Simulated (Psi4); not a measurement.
**Run report: Si2H5Br, single-point calculation**

The run: single-point calculation of Si2H5Br. Method and program: PBE0/def2-SVP, RKS (Psi4 1.11).

The geometry comes from this level: PBE0-D4/def2-TZVP.

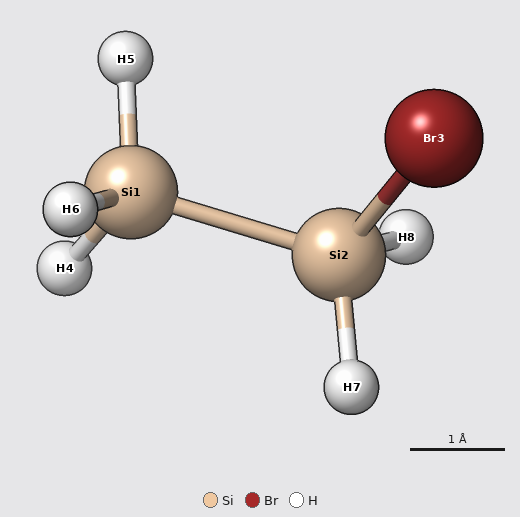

**Figure 1.** The structure (ball-and-stick view, seen at a tilt; atoms are numbered from 1 in the order of the input).

Input (brh5si2.py):
```python
import psi4

psi4.set_memory('1600 MB')
psi4.set_num_threads(1)
psi4.core.set_output_file('brh5si2.out', False)

mol = psi4.geometry("""
0 1
Si    -0.690000     0.902700    -0.398400
Si     0.515800    -0.969400     0.308800
Br     2.500800    -0.280200     1.059200
H     -2.023500     0.479600    -0.905700
H      0.056200     1.586200    -1.486000
H     -0.870900     1.834000     0.744600
H     -0.159800    -1.684200     1.420900
H      0.763500    -1.925900    -0.799300
symmetry c1
""")

psi4.set_options({
    'basis': 'def2-SVP',
    'scf_type': 'df',
    'orbital_optimizer_package': 'ooo',
})

e, wfn = psi4.energy('PBE0', molecule=mol, return_wfn=True)
print(f'total energy {e:.8f} hartree = {e * 27.211386:.5f} eV')
```

Hardware: 1 thread of Intel Xeon @ 2.90GHz (Ice Lake), 16 GiB of memory available, shared host.

Command:
```bash
python brh5si2.py
```

Output:
```
=> Loading Basis Set <=

    Name: DEF2-SVP
    Role: ORBITAL
    Keyword: BASIS

         ---------------------------------------------------------
                                   SCF
                              RKS Reference
                        1 Threads,   1525 MiB Core
         ---------------------------------------------------------

  ==> Geometry <==

    Molecular point group: c1
    Full point group: C1

    Geometry (in Angstrom), charge = 0, multiplicity = 1:

       Center              X                  Y                   Z               Mass
    ------------   -----------------  -----------------  -----------------  -----------------
         SI          -2.049671388294     1.072000189502    -0.970548475073    27.976926534650
         SI          -0.843871388294    -0.800099810498    -0.263348475073    27.976926534650
         BR           1.141128611706    -0.110899810498     0.487051524927    78.918337600000
         H           -3.383171388294     0.648900189502    -1.477848475073     1.007825032230
         H           -1.303471388294     1.755500189502    -2.058148475073     1.007825032230
         H           -2.230571388294     2.003300189502     0.172451524927     1.007825032230
         H           -1.519471388294    -1.514899810498     0.848751524927     1.007825032230
         H           -0.596171388294    -1.756599810498    -1.371448475073     1.007825032230

  Running in c1 symmetry.

  Rotational constants: A =      0.31197  B =      0.05059  C =      0.04490 [cm^-1]
  Rotational constants: A =   9352.75435  B =   1516.67717  C =   1346.16458 [MHz]
  Nuclear repulsion =  294.142251062097955

  Charge       = 0
  Multiplicity = 1
  Electrons    = 68
  Nalpha       = 34
  Nbeta        = 34

  ==> Algorithm <==

  SCF Algorithm Type is DF.
  DIIS enabled.
  MOM disabled.
  Fractional occupation disabled.
  Guess Type is SAD.
  Energy threshold   = 1.00e-06
  Density threshold  = 1.00e-06
  Integral threshold = 1.00e-12

  ==> Primary Basis <==

  Basis Set: DEF2-SVP
    Blend: DEF2-SVP
    Number of shells: 43
    Number of basis functions: 93
    Number of Cartesian functions: 98
    Spherical Harmonics?: true
    Max angular momentum: 2

  ==> DFT Potential <==

   => LibXC <=

    Version 7.1.2

   => Composite Functional: PBE0 <=

    PBE0 Hyb-GGA Exchange-Correlation Functional

    Deriv               =              1
    GGA                 =           TRUE
    Meta                =          FALSE

    Exchange Hybrid     =           TRUE
    MP2 Hybrid          =          FALSE

   => Exchange Functionals <=

    0.7500   Perdew, Burke & Ernzerhof

   => Exact (HF) Exchange <=

    0.2500               HF

   => Correlation Functionals <=

    1.0000   Perdew, Burke & Ernzerhof

   => LibXC Density Thresholds  <==

    XC_HYB_GGA_XC_PBEH:  1.00E-15

   => Molecular Quadrature <=

    Radial Scheme          =       TREUTLER
    Pruning Scheme         =           NONE
    Nuclear Scheme         =       TREUTLER

    Blocking Scheme        =         OCTREE
    BS radius alpha        =              1
    Pruning alpha          =              1
    Radial Points          =             75
    Spherical Points       =            302
    Total Points           =         171644
    Total Blocks           =           1350
    Max Points             =            256
    Max Functions          =             87
    Weights Tolerance      =       1.00E-15

   => Loading Basis Set <=

    Name: (DEF2-SVP AUX)
    Role: JKFIT
    Keyword: DF_BASIS_SCF

  ==> Integral Setup <==

  DFHelper Memory: AOs need 0.042 GiB; user supplied 0.807 GiB.
  SCF_SUBTYPE=INCORE selected. In-core MEM_DF algorithm will be used.
  Using in-core AOs.

  ==> MemDFJK: Density-Fitted J/K Matrices <==

    J tasked:                   Yes
    K tasked:                   Yes
    wK tasked:                   No
    Memory [MiB]:               826
    Algorithm:                 Core
    Schwarz Cutoff:           1E-12
    Mask sparsity (%):       5.8041
    Fitting Condition:        1E-10

   => Auxiliary Basis Set <=

  Basis Set: (DEF2-SVP AUX)
    Blend: DEF2-UNIVERSAL-JKFIT
    Number of shells: 166
    Number of basis functions: 612
    Number of Cartesian functions: 781
    Spherical Harmonics?: true
    Max angular momentum: 5

  Cached 100.0% of DFT collocation blocks in 0.311 [GiB].

  Minimum eigenvalue in the overlap matrix is 4.7599411494E-03.
  Reciprocal condition number of the overlap matrix is 1.0723901894E-03.
    Using symmetric orthogonalization.

  ==> Pre-Iterations <==

  SCF Guess: Superposition of Atomic Densities via on-the-fly atomic UHF (no occupation information).

   -------------------------
    Irrep   Nso     Nmo
   -------------------------
     A         93      93
   -------------------------
    Total      93      93
   -------------------------

  ==> Iterations <==

                           Total Energy        Delta E     RMS |[F,P]|

   @DF-RKS iter SAD: -3153.34165584297398   -3.15334e+03   0.00000e+00
   @DF-RKS iter   1: -3154.83696944497342   -3.15484e+03   1.43338e-02 ADIIS+DIIS
   @DF-RKS iter   2: -3154.89796478860808   -6.09953e-02   1.29234e-02 EDIIS+DIIS
   @DF-RKS iter   3: -3155.13234087602041   -2.34376e-01   7.26919e-04 EDIIS+DIIS
   @DF-RKS iter   4: -3155.13449527410739   -2.15440e-03   4.74802e-04 EDIIS+DIIS
   @DF-RKS iter   5: -3155.13586314044414   -1.36787e-03   5.53493e-05 EDIIS+DIIS
   @DF-RKS iter   6: -3155.13587982138461   -1.66809e-05   2.26744e-05 DIIS
   @DF-RKS iter   7: -3155.13588153822911   -1.71684e-06   2.36779e-06 DIIS
   @DF-RKS iter   8: -3155.13588155080106   -1.25719e-08   1.16222e-06 DIIS
   @DF-RKS iter   9: -3155.13588155865409   -7.85303e-09   2.54797e-07 Converged
  Energy and wave function converged.

  ==> Post-Iterations <==

   Electrons on quadrature grid:
      Ntotal   =   67.9999882181 ; deviation = -1.178e-05

    Orbital Energies [Eh]
    ---------------------

    Doubly Occupied:

       1A   -483.189752     2A    -66.275723     3A    -66.243705
       4A    -62.623872     5A    -56.412932     6A    -56.410621
       7A    -56.410604     8A     -8.769771     9A     -6.581892
      10A     -6.573062    11A     -6.572997    12A     -5.368868
      13A     -5.341040    14A     -3.708003    15A     -3.704439
      16A     -3.704435    17A     -3.677965    18A     -3.677582
      19A     -3.677462    20A     -2.667963    21A     -2.665301
      22A     -2.665233    23A     -2.658217    24A     -2.658201
      25A     -0.796465    26A     -0.591055    27A     -0.526178
      28A     -0.397104    29A     -0.391627    30A     -0.366970
      31A     -0.366112    32A     -0.347465    33A     -0.305951
      34A     -0.291985

    Virtual:

      35A     -0.020290    36A      0.009558    37A      0.028432
      38A      0.055619    39A      0.064093    40A      0.079550
      41A      0.081502    42A      0.205752    43A      0.275018
      44A      0.283190    45A      0.294273    46A      0.303420
      47A      0.319684    48A      0.328169    49A      0.342694
      50A      0.345794    51A      0.432041    52A      0.460940
      53A      0.478359    54A      0.502205    55A      0.530719
      56A      0.532789    57A      0.543286    58A      0.558431
      59A      0.569527    60A      0.573246    61A      0.576169
      62A      0.590224    63A      0.615416    64A      0.666927
      65A      0.717984    66A      0.753718    67A      0.788243
      68A      0.818796    69A      0.892175    70A      0.908181
      71A      0.924757    72A      0.992821    73A      1.104749
      74A      1.369207    75A      1.448775    76A      1.501126
      77A      1.503751    78A      1.584516    79A      1.611417
      80A      1.649746    81A      1.712690    82A      1.726898
      83A      1.727302    84A      1.977028    85A      2.039260
      86A      2.157352    87A      2.191120    88A      2.221682
      89A      3.452441    90A      3.459153    91A      3.509609
      92A      3.518356    93A      3.685220

    Final Occupation by Irrep:
              A
    DOCC [    34 ]
    NA   [    34 ]
    NB   [    34 ]

  @DF-RKS Final Energy: -3155.13588155864500

   => Energetics <=

    Nuclear Repulsion Energy =            294.1422510620979551
    One-Electron Energy =               -4974.1429710477805202
    Two-Electron Energy =                1626.3384265648699056
    DFT Exchange-Correlation Energy =    -101.4735881378322517
    Empirical Dispersion Energy =           0.0000000000000000
    VV10 Nonlocal Energy =                  0.0000000000000000
    Total Energy =                      -3155.1358815586449964

Computation Completed

Properties will be evaluated at   0.000000,   0.000000,   0.000000 [a0]

Properties computed using the SCF density matrix

 Multipole Moments:

 ------------------------------------------------------------------------------------
     Multipole            Electronic (a.u.)      Nuclear  (a.u.)        Total (a.u.)
 ------------------------------------------------------------------------------------

 L = 1.  Multiply by 2.5417464519 to convert [e a0] to [Debye]
 Dipole X            :         17.6160642          -18.1469538           -0.5308897
 Dipole Y            :         -2.0861523            2.0055907           -0.0805616
 Dipole Z            :          7.5628203           -7.7743263           -0.2115060
 Magnitude           :                                                    0.5771211

 ------------------------------------------------------------------------------------

	total time  =          5 seconds =       0.08 minutes
```

Standard output:
```
total energy -3155.13588156 hartree = -85855.62036 eV
```

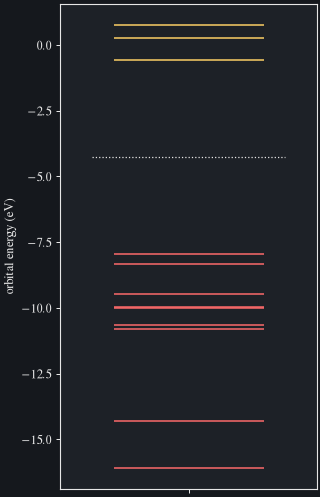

**Figure 2.** Orbital energies near the frontier; the dotted line parts filled from empty levels, and levels within 0.02 eV of each other stand side by side. Highest filled −7.95 eV, lowest empty −0.55 eV, 7.40 eV apart.

Results in brief:

| quantity | value |
| --- | --- |
| outcome | converged |
| total energy | −3155.135882 hartree |
| basis functions | 93 |
| HOMO | −7.95 eV |
| LUMO | −0.55 eV |
| dipole moment | 1.47 D |
| wall time | 6.6 s |
| peak memory | 0.58 GiB |
